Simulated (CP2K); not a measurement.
**CH6BNO2 (SMILES COB(N)O) at PM6**

Aim: the energy change on altering one bond length of CH6BNO2 at PM6, from 2 runs. 

The calculation is run with CP2K 2026.2.

4 further runs of the same task are left out: 3 that didn't finish, 1 set aside as unsound or not needed. Runs told in other sessions of the task aren't counted.

**1. The system as given**

CH6BNO2: 11 atoms, total charge 0, spin state singlet. SMILES: `COB(N)O`. The coordinates come from a PBE0-D4/def2-TZVP relaxation. This is one conformer, not always the lowest.

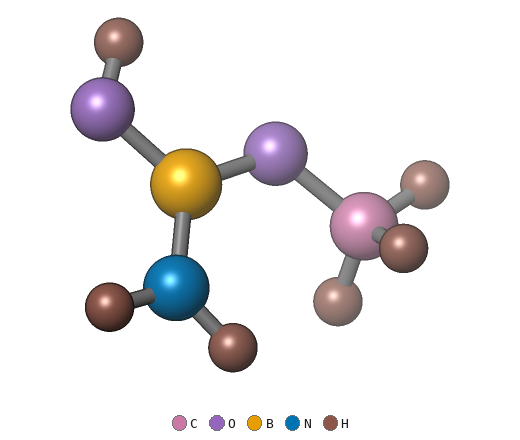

Viewed from a chosen angle; carbon pink, oxygen purple, boron amber, nitrogen blue, hydrogen brown.

**2. A single-point energy at PM6**

File job.inp:

```
&GLOBAL
 PROJECT_NAME job
 RUN_TYPE ENERGY
 PRINT_LEVEL MEDIUM
&END GLOBAL

&FORCE_EVAL
 METHOD QUICKSTEP
 &DFT
  &QS
   METHOD PM6
   EPS_DEFAULT 1.0E-10
   &SE
    &COULOMB
     CUTOFF [angstrom] 50
     RC_RANGE [angstrom] 0
    &END COULOMB
    &EXCHANGE
     CUTOFF [angstrom] 50
     RC_RANGE [angstrom] 0
    &END EXCHANGE
   &END SE
  &END QS
  &POISSON
   PERIODIC NONE
   POISSON_SOLVER ANALYTIC
  &END POISSON
  &SCF
   SCF_GUESS ATOMIC
   EPS_SCF 1.0E-06
   MAX_SCF 150
   ADDED_MOS 8
   &DIAGONALIZATION
    ALGORITHM STANDARD
   &END DIAGONALIZATION
   &MIXING
    METHOD DIRECT_P_MIXING
    ALPHA 0.4
   &END MIXING
  &END SCF
  &PRINT
   &MOMENTS
    PERIODIC F
    REFERENCE COM
    MAX_MOMENT 1
   &END MOMENTS
   &MO ON
    ENERGIES T
    OCCUPATION_NUMBERS T
    NDIGITS 6
    &EACH
     QS_SCF 0
    &END EACH
    ADD_LAST NUMERIC
   &END MO
   &HIRSHFELD OFF
   &END HIRSHFELD
  &END PRINT
 &END DFT
 &SUBSYS
  &CELL
   ABC 16 14.9 16.4
   PERIODIC NONE
  &END CELL
  &COORD
   C      0.713500     0.851600     1.129700
   O     -0.446700     0.102500     0.878500
   B     -0.644000    -0.506700    -0.338400
   N      0.275800    -0.431900    -1.403700
   O     -1.801000    -1.223100    -0.514800
   H      0.801300     1.701800     0.443100
   H      0.654400     1.238600     2.147600
   H      1.616900     0.236000     1.047600
   H      1.144100     0.066300    -1.366900
   H      0.095200    -0.890900    -2.277500
   H     -2.344100    -1.201100     0.275400
  &END COORD
  &TOPOLOGY
   &CENTER_COORDINATES
   &END CENTER_COORDINATES
  &END TOPOLOGY
 &END SUBSYS
&END FORCE_EVAL
```

Launch:

```sh
$ OMP_NUM_THREADS=1 cp2k.psmp -i job.inp -o job.out
```

What it wrote:

```text
CP2K| version string:                                       CP2K version 2026.2
[...]
 GLOBAL| Method name                                                        CP2K
[...]
 GLOBAL| Run type                                                         ENERGY
[...]
                             - Atoms:                                         11
[...]
                             - Spherical basis functions:                     26
[...]
 Number of electrons:                                                         30
[...]
     1 P_Mix/Diag. 0.40E+00    0.0     0.76648385       -29.9540192579 -3.00E+01
[...]
    16 DIIS/Diag.  0.42E-06    0.0     0.00000091       -37.6854489326 -9.87E-11
  *** SCF run converged in    16 steps ***
  Core-core repulsion energy [eV]:                           2251.40400027423129
  Core Hamiltonian energy [eV]:                             -1702.03135398157247
  Two-electron integral energy [eV]:                        -3149.69172600975116
  Electronic energy [eV]:                                   -3276.87721698644827
  Total energy [eV]:                                        -1025.47321671221675
  Atomic reference energy [eV]:                              1018.34261879617554
  Heat of formation [kcal/mol]:                              -164.43550734110408
[...]
 SE_DIPOLE| Moment [Debye]         -2.27481143      -1.27197114      -0.01276883
 SE_DIPOLE| Derivative [a.u.]       0.00000000       0.00000000       0.00000000
 ENERGY| Total FORCE_EVAL ( QS ) energy [hartree]            -37.685448932621625
[...]
```

It took 0.42 s on 1 thread of Arm Neoverse N1, shared host; peak memory 0.14 GiB.

**3. The distorted shape at the same level**

File calc.inp:

```
&GLOBAL
 PROJECT calc
 RUN_TYPE ENERGY
 PRINT_LEVEL MEDIUM
&END

&FORCE_EVAL
 METHOD QUICKSTEP
 &DFT
  &QS
   METHOD PM6
   EPS_DEFAULT 1.0E-10
   &SE
    &COULOMB
     CUTOFF [angstrom] 50
     RC_RANGE [angstrom] 0
    &END
    &EXCHANGE
     CUTOFF [angstrom] 50
     RC_RANGE [angstrom] 0
    &END
   &END
  &END
  &POISSON
   PERIODIC NONE
   POISSON_SOLVER ANALYTIC
  &END
  &SCF
   SCF_GUESS ATOMIC
   EPS_SCF 1.0E-06
   MAX_SCF 150
   ADDED_MOS 8
   &DIAGONALIZATION
    ALGORITHM STANDARD
   &END
   &MIXING
    METHOD DIRECT_P_MIXING
    ALPHA 0.4
   &END
  &END
  &PRINT
   &MOMENTS
    PERIODIC F
    REFERENCE COM
    MAX_MOMENT 1
   &END
   &MO ON
    ENERGIES T
    OCCUPATION_NUMBERS T
    NDIGITS 6
    &EACH
     QS_SCF 0
    &END
    ADD_LAST NUMERIC
   &END
   &HIRSHFELD OFF
   &END
  &END
 &END
 &SUBSYS
  &CELL
   ABC 16.2 14.9 17.3
   PERIODIC NONE
  &END
  &COORD
   C     -0.022358     0.791759     1.981960
   O     -1.182558     0.042659     1.730760
   B     -1.379858    -0.566541     0.513860
   N      0.275800    -0.431900    -1.403700
   O     -2.536858    -1.282941     0.337460
   H      0.065442     1.641959     1.295360
   H     -0.081458     1.178759     2.999860
   H      0.881042     0.176159     1.899860
   H      1.144100     0.066300    -1.366900
   H      0.095200    -0.890900    -2.277500
   H     -3.079958    -1.260941     1.127660
  &END
  &TOPOLOGY
   &CENTER_COORDINATES
   &END
  &END
 &END
&END
```

Launch:

```sh
$ OMP_NUM_THREADS=1 cp2k.psmp calc.inp > calc.out
```

What it wrote:

```text
CP2K| version string:                                       CP2K version 2026.2
[...]
 GLOBAL| Method name                                                        CP2K
[...]
 GLOBAL| Run type                                                         ENERGY
[...]
                             - Atoms:                                         11
[...]
                             - Spherical basis functions:                     26
[...]
 Number of electrons:                                                         30
[...]
     1 P_Mix/Diag. 0.40E+00    0.0     0.78995361       -30.1710170151 -3.02E+01
[...]
    50 DIIS/Diag.  0.50E-06    0.0     0.00000099       -37.4725997900 -1.98E-12
  *** SCF run converged in    50 steps ***
  Core-core repulsion energy [eV]:                           2049.98690348439095
  Core Hamiltonian energy [eV]:                             -1702.60434498929453
  Two-electron integral energy [eV]:                        -2734.12771096531606
  Electronic energy [eV]:                                   -3069.66820047195279
  Total energy [eV]:                                        -1019.68129698756161
  Atomic reference energy [eV]:                              1018.34261879617554
  Heat of formation [kcal/mol]:                               -30.87065490985511
[...]
 SE_DIPOLE| Moment [Debye]          1.20742152      -1.21158479      -4.58902870
 SE_DIPOLE| Derivative [a.u.]       0.00000000       0.00000000       0.00000000
 ENERGY| Total FORCE_EVAL ( QS ) energy [hartree]            -37.472599789954458
[...]
```

Wall time 0.48 s (1 thread of Arm Neoverse N1, shared host); peak memory 0.14 GiB.

**4. Results**

At PM6:

```
                                                         quantity            value
                                        first shape: total energy     -37.68545 Eh
                                       first shape: dipole moment           2.61 D
                                         first shape: HOMO energy         -9.77 eV
                                         first shape: LUMO energy          1.66 eV
                                       first shape: HOMO–LUMO gap         11.43 eV
                                   first shape: heat of formation  -164.4 kcal/mol
                                    distorted shape: total energy     -37.47260 Eh
                                   distorted shape: dipole moment           4.90 D
                                     distorted shape: HOMO energy         -7.03 eV
                                     distorted shape: LUMO energy         -1.31 eV
                                   distorted shape: HOMO–LUMO gap          5.73 eV
                               distorted shape: heat of formation   -30.9 kcal/mol
energy change with the B3–N4 bond stretched from 1.409 to 2.537 Å         5.792 eV
```

In words: With the B3–N4 bond stretched from 1.409 to 2.537 Å the energy rises by 5.79 eV (134 kcal/mol). The first shape isn't relaxed at this level, so the change isn't measured from a minimum. A restricted reference can't describe the breaking bond well at this length.
